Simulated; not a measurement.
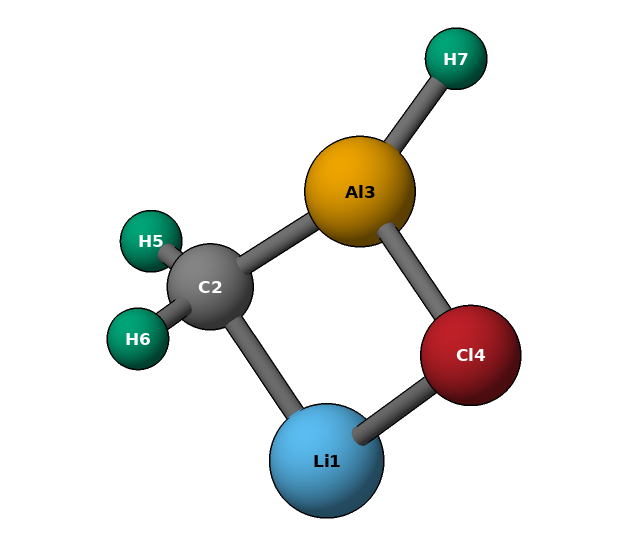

The questions are on Mulliken charges. Computed geometry: PBE0-D4/def2-TZVP optimisation. No frequency run is at hand to confirm it as a minimum. Level of theory: RKS PBE0-D4/def2-TZVP.

Give the Mulliken charges atom by atom.

| atom | value (e) |
| --- | --- |
| Li1 | 0.74 |
| C2 | −0.95 |
| Al3 | 0.42 |
| Cl4 | −0.42 |
| H5 | 0.14 |
| H6 | 0.16 |
| H7 | −0.10 |

Mulliken values depend strongly on the basis set and can even reverse the polarity of a bond.

Run time: the PBE0-D4/def2-TZVP run behind this (7 atoms in its input) took 18 s of wall time on 2 threads of Arm Neoverse V2. The host was shared, so the time is rough. The program was a development build.
